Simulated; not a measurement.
## C$_{2}$H$_{3}$In (charge +1): single-point calculation

The run: single-point calculation of C$_{2}$H$_{3}$In, charge +1, multiplicity 2. Method and program: MP2/def2-TZVP, UHF, core potentials def2-TZVP.

The geometry was optimised with r2SCAN/def2-SVP.

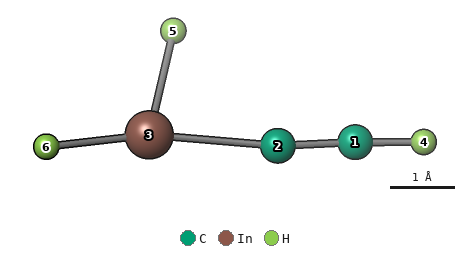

The structure (ball-and-stick view, seen at a tilt; atoms are numbered from 1 in the order of the input). Sticks mark near contacts. Bond lengths as drawn: C–C 1.23 Å, C–H 1.08 Å, C–In 2.03 Å and H–In 1.66 to 2.00 Å.

**Input file**
```yaml
crystal:
  periodic: [false, false, false]
  atoms:
    - {symbol: C, position_ang: [-0.123188, -1.852961, -0.160128]}
    - {symbol: C, position_ang: [-0.135894, -0.680596, 0.219003]}
    - {symbol: In, position_ang: [-0.056150, 1.318331, 0.554149]}
    - {symbol: H, position_ang: [-0.130438, -2.898374, -0.441584]}
    - {symbol: H, position_ang: [0.560685, 1.257654, -1.350365]}
    - {symbol: H, position_ang: [-0.115015, 2.855845, 1.178826]}
basis:
  gaussian:
    orbitals: def2-TZVP
total_charge: 1
magnetization:
  spin_polarized: true
  initial_magnetization: 1
correlation:
  method: mp2
  frozen_orbitals: {C: 1, H: 0, In: 4}
```

Machine: 1 thread of Arm Neoverse V2, 112 GiB of memory available, shared host.

Launched with:
```bash
dft run input.yaml --threads 1 --pin off --max-ram 3480MiB --events-out events.jsonl --progress --plain --runs-dir runs
```

**The program's output**
```
Functional definition: HF
  name "HF"
  exchange = exact_x
  correlation = 0
1031 factors; integrals over basis functions are off by at most 9.1e-4 eV
mean field evaluation 1: about -7238.9954 eV, gradient 3.4e1 eV
mean field evaluation 2: about -7239.0035 eV, gradient 3.4e1 eV
mean field evaluation 4: about -7246.1884 eV, gradient 3.8e0 eV
mean field evaluation 8: about -7246.4641 eV, gradient 3.8e-1 eV
mean field evaluation 16: about -7246.4859 eV, gradient 1.8e-5 eV
mean field evaluation 32: about -7245.0950 eV, gradient 6.7e-2 eV
mean field -7246.48587574 eV, -266.3034440891 hartree, gradient 1.6e-6 eV, S^2 0.892463; 5 other end points of the search recorded, 0 dependent functions left out
6 core orbitals not correlated: weight in the atoms' cores, before any rotation towards them, 1.000 or more for the frozen orbitals, at most 0.000 for the correlated occupied ones
reference -7246.48587574 eV, -266.3034440891 hartree; 12, 11 occupied and 112, 113 virtual orbitals, 1031 factors
second order -14.91965641 eV of doubles, -0.00000000 eV of singles
Total energy: -7261.40553215 eV, -266.8517313491 hartree
```

**Results in brief**

- outcome: converged
- total energy: −266.851731 hartree
- SCF energy: −266.303444 hartree
- MP2 energy: −266.851731 hartree
- correlation energy: −0.548287 hartree
- basis functions: 130
- ⟨S²⟩: 0.892
- SCF solution under orbital rotations: stable
- wall time: 9.3 s
- peak memory: 0.24 GiB

**Remarks**

⟨S²⟩ is 0.89 against 0.75 for a pure state: the solution is spin-contaminated.
